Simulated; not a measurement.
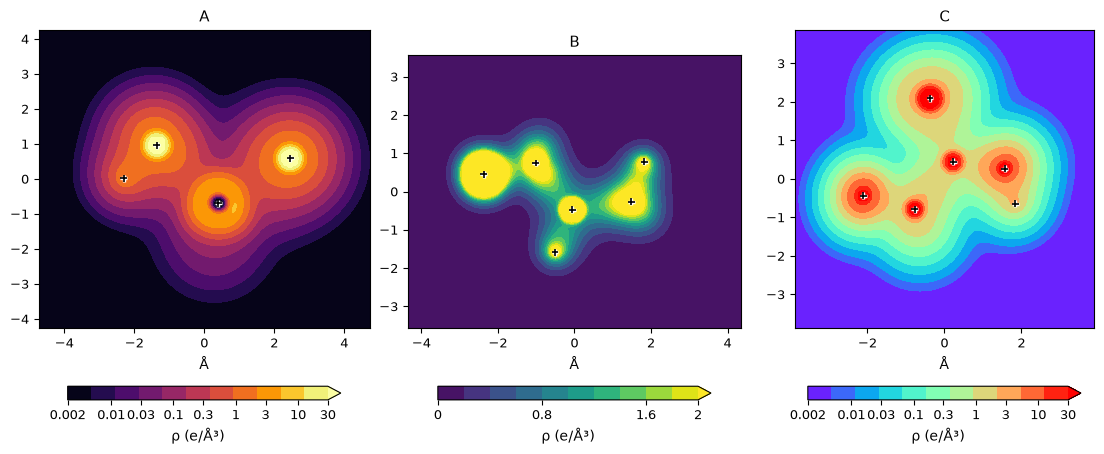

The electron density of 3 systems, each on a plane through atoms (crosses mark nuclei in the plane).

All numbers below come from an electronic-structure code, RKS PBE0-D4/def2-TZVPP.

System 1: Cl$_{2}$H$_{2}$HfS$_{2}$, the plane of atoms S1, Hf2 and S3. Geometry: PBE0-D4/def2-TZVP; core potentials replace the inner electrons of Hf.

```yaml
atoms:
  - { symbol: S, position_ang: [0.1474, 1.8462, 1.4523] }
  - { symbol: Hf, position_ang: [0.1729, 0.2177, -0.3265] }
  - { symbol: S, position_ang: [0.4177, -1.9107, 0.7940] }
  - { symbol: Cl, position_ang: [1.9984, 0.6249, -1.7094] }
  - { symbol: Cl, position_ang: [-1.8371, 0.2247, -1.5059] }
  - { symbol: H, position_ang: [-1.1572, 1.5725, 1.6651] }
  - { symbol: H, position_ang: [0.2579, -2.5752, -0.3695] }
```

System 2: CH$_{3}$BClFO (SMILES OB(Cl)CF), the plane of atoms B2, O1 and H6. Geometry: PBE0-D4/def2-TZVP.

```xyz
8

O     0.2961    1.2512    1.1521
B     0.3489   -0.0063    0.6673
Cl    1.1294   -1.2205    1.6545
C    -0.2691   -0.3741   -0.7399
F    -0.1370   -1.7009   -1.0880
H    -0.1422    1.8829    0.5752
H     0.2051    0.2333   -1.5237
H    -1.3390   -0.1226   -0.7533
```

System 3: C$_{2}$H$_{6}$BF (SMILES CBCF), the plane of atoms C1, B2 and C3. Geometry: PBE0-D4/def2-TZVP.

| atom | x (Å) | y (Å) | z (Å) |
| --- | --- | --- | --- |
| C | -0.5305 | 1.2377 | 0.2172 |
| B | 0.0069 | 0.0294 | -0.6032 |
| C | 0.5372 | -1.2383 | 0.1283 |
| F | 0.9945 | -2.2592 | -0.6915 |
| H | -1.5645 | 1.4497 | -0.0814 |
| H | -0.4992 | 1.1248 | 1.3032 |
| H | 0.0262 | 2.1424 | -0.0559 |
| H | 0.0132 | 0.0684 | -1.8008 |
| H | -0.2541 | -1.6485 | 0.7752 |
| H | 1.3536 | -0.9577 | 0.8117 |

> Match each panel to its system.

Panel A is system 1, Cl$_{2}$H$_{2}$HfS$_{2}$: the plane holds S, Hf and H. Hf–S (2.41 Å): ρ is about 0.61 e/Å³ halfway. Panel B is system 3, C$_{2}$H$_{6}$BF: the plane holds C, B, F and H. C–F (1.39 Å): ρ is about 2 e/Å³ halfway, with its minimum of 1.6 e/Å³ about 0.5 Å from C. Panel C is system 2, CH$_{3}$BClFO: the plane holds O, B, Cl, C, F and H. B–O (1.35 Å): the density is about 2.2 e/Å³ at the midpoint.

Time and hardware: 3 timed runs behind this (PBE0-D4/def2-TZVPP single point; inputs of 7 to 10 atoms) took 2.3 to 3.8 s of wall time each, on 2 to 4 threads of Arm Neoverse V2 or Intel Xeon Platinum 8559C. Launch command of the longest: `dft run in.yaml --threads 4 --pin off --events-out ev --progress --plain --max-ram 10444MiB`. The hosts were shared, and the program was a development build.
